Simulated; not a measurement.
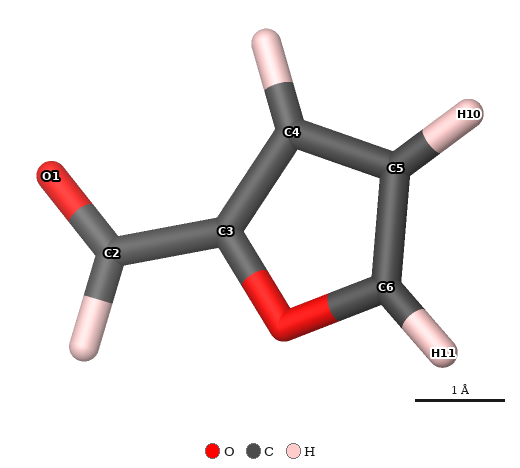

Fig. 1: The structure as given in the input (stick view, seen at a tilt; atoms are numbered from 1 in the order of the input). Bond lengths as drawn: C–C 1.36 to 1.45 Å, C–H 1.08 to 1.11 Å and C–O 1.21 to 1.36 Å.

**Single-point calculation, with input and output: C5H4O2**

- system: C5H4O2, multiplicity 3
- method: wB97X/def2-SVP, UKS

The geometry is that of the parent species in another charge or spin state. The geometry comes from this level: PBE0-D4/def2-TZVP.

**Input file**
```yaml
crystal:
  periodic: [false, false, false]
  atoms:
    - {symbol: O, position_ang: [0.367230, -1.650660, 2.356660]}
    - {symbol: C, position_ang: [0.061690, -1.675540, 1.189180]}
    - {symbol: C, position_ang: [0.014960, -0.500530, 0.341860]}
    - {symbol: C, position_ang: [0.266770, 0.821670, 0.565710]}
    - {symbol: C, position_ang: [0.045410, 1.481990, -0.665060]}
    - {symbol: C, position_ang: [-0.324590, 0.513440, -1.546740]}
    - {symbol: O, position_ang: [-0.348210, -0.687980, -0.956540]}
    - {symbol: H, position_ang: [-0.209870, -2.619450, 0.674360]}
    - {symbol: H, position_ang: [0.572770, 1.246420, 1.508260]}
    - {symbol: H, position_ang: [0.145060, 2.534390, -0.876660]}
    - {symbol: H, position_ang: [-0.591230, 0.536230, -2.591030]}
basis:
  gaussian:
    orbitals: def2-SVP
magnetization:
  spin_polarized: true
  initial_magnetization: 2
hamiltonian:
  xc: {name: wB97X}
accuracy: high
output: {orbitals: {seedname: orbitals}}
```

Hardware: 1 thread of Arm Neoverse V2, 24 GiB of memory available, shared host.

Launch command:
```bash
dft run molecule.yaml --threads 1 --pin off --max-ram 3480MiB --events-out events.jsonl --progress --plain --runs-dir runs
```

**The program's output**
```
Functional definition: wB97X
  name "wB97X"
  parameter omega = 0.3/bohr
  parameter cx = 0.157706
  parameter cx1 = 0.726479
  parameter cx2 = 1.04760
  parameter cx3 = -5.70635
  parameter cx4 = 13.2794
  parameter css1 = -4.33879
  parameter css2 = 18.2308
  parameter css3 = -31.7430
  parameter css4 = 17.2901
  parameter cos1 = 2.37031
  parameter cos2 = -11.3995
  parameter cos3 = 6.58405
  parameter cos4 = -3.78132
  exchange = spin_sum(e_x_unif_sr(omega)*poly(b97_u_x, 1 - cx, cx1, cx2, cx3, cx4)) + cx*exact_x_sr(omega)
      + exact_x_lr(omega)
  correlation = spin_sum(e_c_pw_same_spin*poly(b97_u_same, 1, css1, css2, css3, css4))
      + integral(e_c_pw_opposite_spin*poly(b97_u_opposite, 1, cos1, cos2, cos3, cos4))
2845 factors; integrals over basis functions are off by at most 1.3e-8 eV
399 factors; integrals over basis functions are off by at most 2.3e-9 eV
mean field evaluation 1: about -9324.7547 eV, gradient 3.4e1 eV
mean field evaluation 2: about -9323.2017 eV, gradient 4.3e1 eV
mean field evaluation 4: about -9329.9611 eV, gradient 2.8e0 eV
mean field evaluation 8: about -9330.2940 eV, gradient 3.7e-1 eV
mean field evaluation 16: about -9330.3026 eV, gradient 1.5e-2 eV
mean field evaluation 32: about -9330.3026 eV, gradient 7.5e-5 eV
mean field evaluation 64: about -9330.2844 eV, gradient 1.3e0 eV
mean field -9330.30261165 eV, -342.8822966719 hartree, gradient 6.1e-8 eV, S^2 2.043902; 4 other end points of the search recorded, 0 dependent functions left out
reference -9330.30260895 eV, -342.8822965726 hartree; 26, 24 occupied and 92, 94 virtual orbitals, 2845 factors
Total energy: -9330.30260895 eV, -342.8822965726 hartree
```

**Summary**

```tsv
quantity	value
outcome	converged
total energy	−342.882297 hartree
basis functions	118
⟨S²⟩	2.044
SCF solution under orbital rotations	stable
HOMO (either spin)	−6.00 eV
LUMO (either spin)	−2.65 eV
wall time	2.8 min
peak memory	1.2 GiB
```
